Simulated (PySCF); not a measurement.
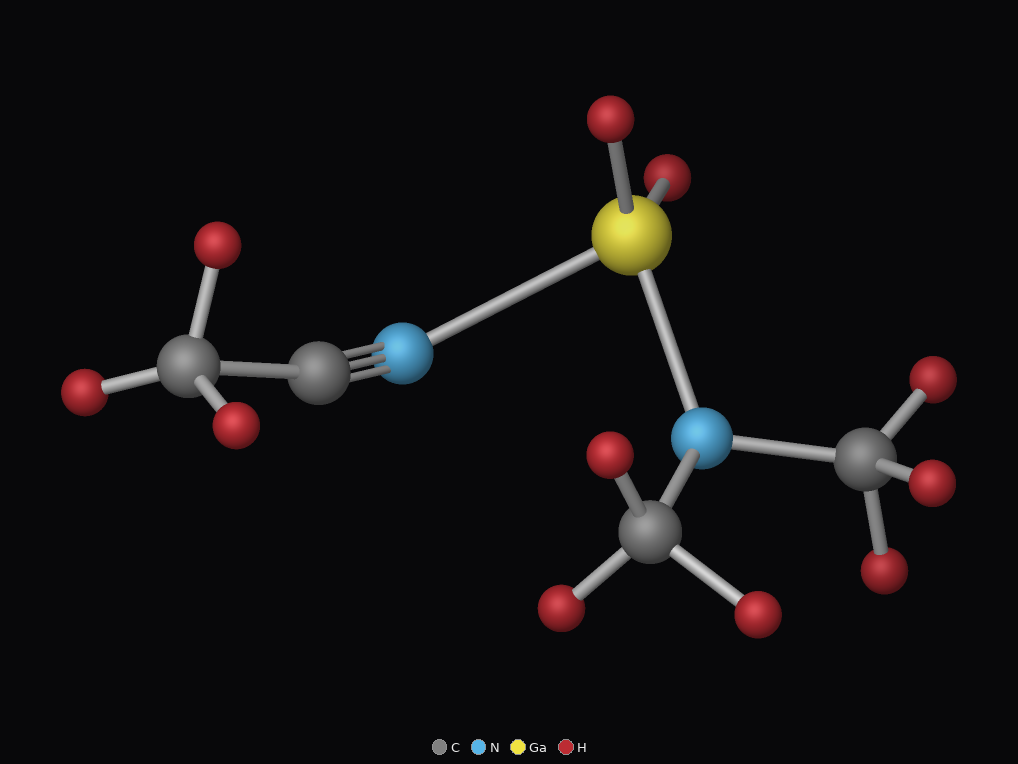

Geometry: a frame of a GFN2-xTB molecular-dynamics simulation, not a minimum. Method: PBE0/pcSseg-1, gas phase (PySCF 2.14.0).

What is the HOMO energy (Kohn–Sham orbital)?

Answer. −4.84 eV.

Give the dipole moment at this level.

Answer. 6.47 D.

What is the LUMO energy (Kohn–Sham orbital)?

Answer. −0.62 eV.

The PBE0/pcSseg-1 NMR shielding run behind this (18 atoms in its input) took 90 s of wall time on one thread (processor not recorded).
